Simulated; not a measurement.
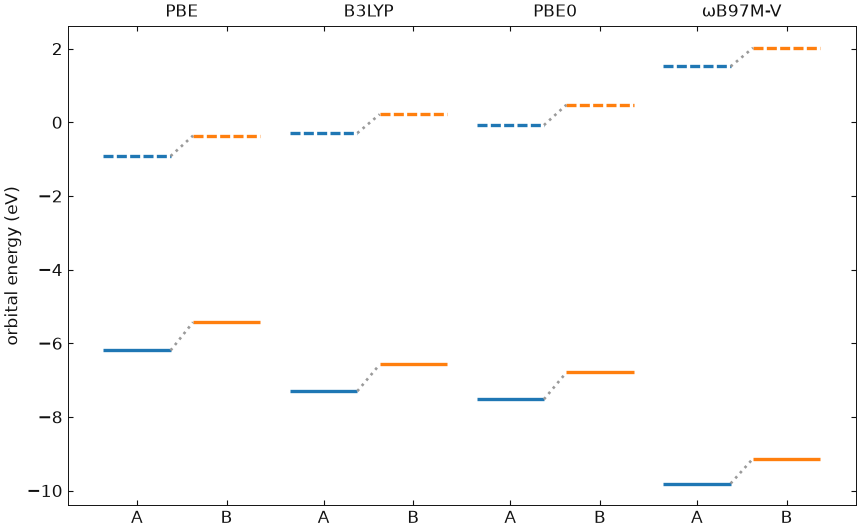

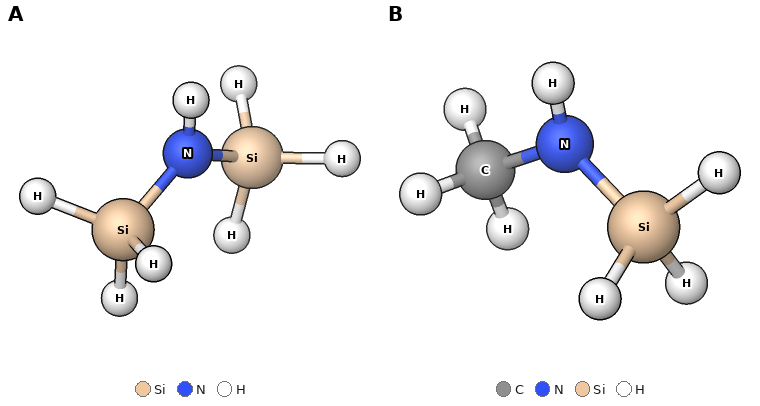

One change: A, Si₂NH₇ (SMILES [SiH3]N[SiH3]), becomes B, CH₇NSi (SMILES CN[SiH3]). SiH₃ on N is replaced by CH₃. HOMO (solid) and LUMO (dashed) computed in def2-TZVPP at PBE0-D4/def2-TZVP geometries, both minima by their frequencies, gas phase. Empty levels above zero depend strongly on the basis.

What does the change do to HOMO and LUMO?

Answer. PBE: the HOMO rises by 0.77 eV, the LUMO rises by 0.56 eV, and the separation goes from 5.28 to 5.07 eV. B3LYP: the HOMO rises by 0.73 eV, the LUMO rises by 0.51 eV, and the separation goes from 7.01 to 6.79 eV. PBE0: the HOMO rises by 0.73 eV, the LUMO rises by 0.55 eV, and the separation goes from 7.44 to 7.27 eV. ωB97M-V: the HOMO rises by 0.68 eV, the LUMO rises by 0.51 eV, and the separation goes from 11.32 to 11.15 eV.

Do the functionals agree on the effect?

Answer. They agree on the direction for both levels; the HOMO shift lies between 0.68 and 0.77 eV and the LUMO shift between 0.51 and 0.56 eV, while the separations themselves differ by up to 6.1 eV between functionals.
